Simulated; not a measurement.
# Layer-resolved density of states of Y/Pd(110)

The density of states of Y/Pd(110), projected onto the atoms of each layer (PBE, 4 × 6 k-points in the plane). Symbols along the top name the layers, the dashed line is the Fermi level. The brightest or darkest 1 % of values share one colour.

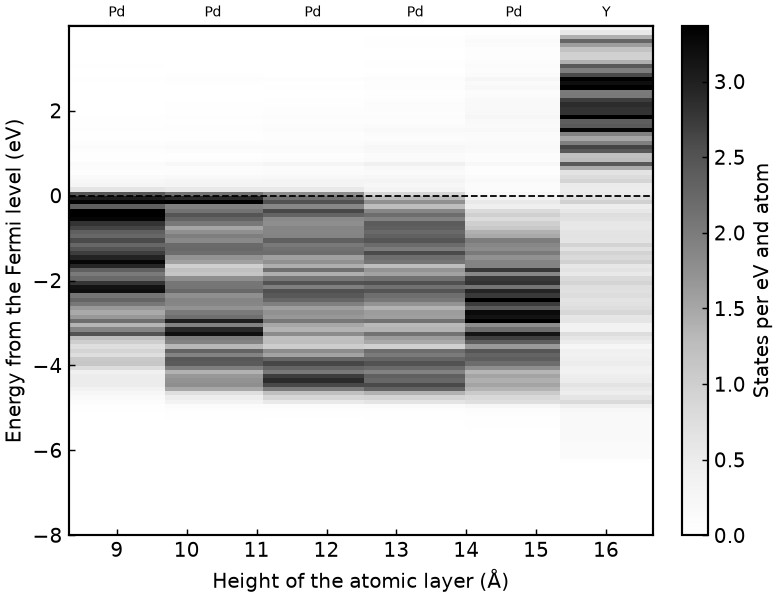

Within 1 eV of the Fermi level the Pd layer at 9.0 Å has the most states, 1.70 per eV and atom, and the Pd layer at 14.7 Å the fewest, 0.51. There is one Y atom to 21.4 Å² of surface. Y sits on the upper face alone, in hollows; whether it would rather sit elsewhere isn't told here. The lower face is bare.

Values given without a source come from calculations.

Run time: 18 min on 4 threads of Intel Xeon Platinum 8259CL at 2.50GHz (Skylake/Cascade Lake), shared host (relaxation of atoms and DOS, PBE, YPd10, 22 atoms, k-mesh 4×6×1, cutoff 420 eV).
